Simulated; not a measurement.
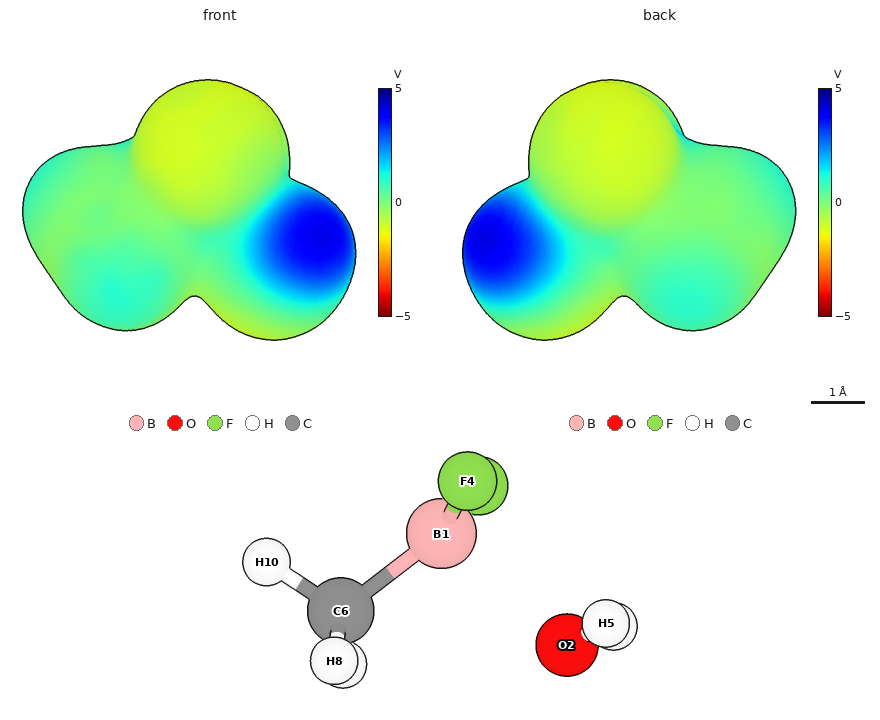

*CH3BF2···H2O. The molecular electrostatic potential painted on the density surface at 0.004 e/bohr³, seen from the front and from behind; red is negative and blue positive. The bare structure is drawn below in the same view.*

The product side of a reaction path; geometry: PBE0-D4/def2-TZVP.

These are results of RKS PBE0-D4/def2-TZVPP, not measurements.

Input file:

```
crystal:
  periodic: [false, false, false]
  atoms:
    - {symbol: B, position_ang: [-0.585673, -0.160390, -0.325828]}
    - {symbol: O, position_ang: [0.972574, 1.170607, -0.624171]}
    - {symbol: F, position_ang: [-0.441642, -0.776695, -1.514388]}
    - {symbol: F, position_ang: [-1.543852, 0.785428, -0.301222]}
    - {symbol: H, position_ang: [0.533409, 2.025453, -0.686461]}
    - {symbol: C, position_ang: [-0.127460, -0.861692, 0.993554]}
    - {symbol: H, position_ang: [1.281082, 0.964398, -1.512885]}
    - {symbol: H, position_ang: [-0.038824, -0.156193, 1.821146]}
    - {symbol: H, position_ang: [0.824520, -1.380433, 0.870567]}
    - {symbol: H, position_ang: [-0.874134, -1.610387, 1.279686]}
basis:
  gaussian: {orbitals: def2-TZVPP}
hamiltonian: {xc: pbe0, dispersion: d4}
output: {orbitals: {seedname: orbitals}}
```

Launched as:

```sh
dft run in.yaml --threads 4 --pin off --events-out ev --progress --plain --max-ram 9574MiB
```

Where is the surface potential most negative and most positive?

The most negative region (about −1.1 V) lies over F3 and F4, the most positive (about +4.0 V) over H5 and H7.

Timing: a run of the PBE0-D4/def2-TZVPP calculation behind this (10 atoms in its input) needed 1.9 s of wall time on 4 threads of Arm Neoverse V1. The host was shared, so the time is rough. The program was a development build.
